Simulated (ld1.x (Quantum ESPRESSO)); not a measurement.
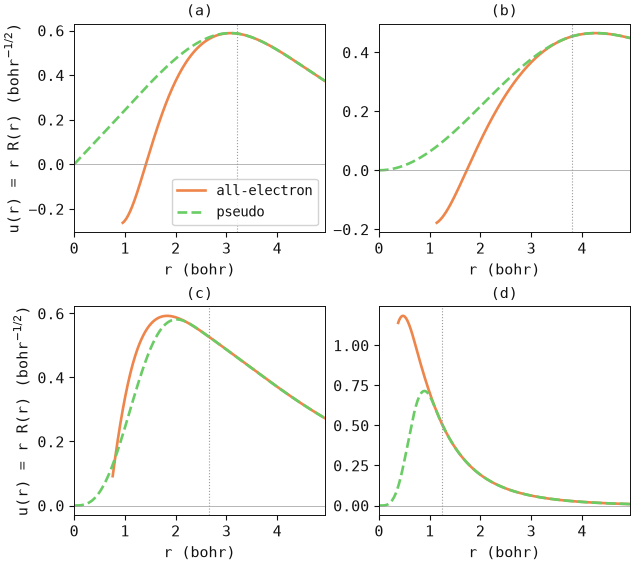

Pseudo-waves (dashed) against the all-electron radial functions (solid). Dotted lines mark the matching radii. The all-electron curves start outside the innermost oscillations, which aren't drawn.

ld1.x (Quantum ESPRESSO) 7.5, revPBE, scalar-relativistic. The levels are (a) -4.61 eV, (b) -1.34 eV, (c) -1.71 eV, (d) -9.61 eV.

> Which element and which shells are these?

Lutetium (Lu), core [Xe], valence 4f14 5d1 6s2 6p0 (neutral): (a) 6s, (b) 6p, (c) 5d, (d) 4f.

> Are the pseudo-waves norm-conserving?

No. It is an ultrasoft set: the norm inside the radius is free, and the augmentation charge carries the difference.

Cost: the calculation behind this needed 2.4 s of wall time on one thread (processor not recorded).
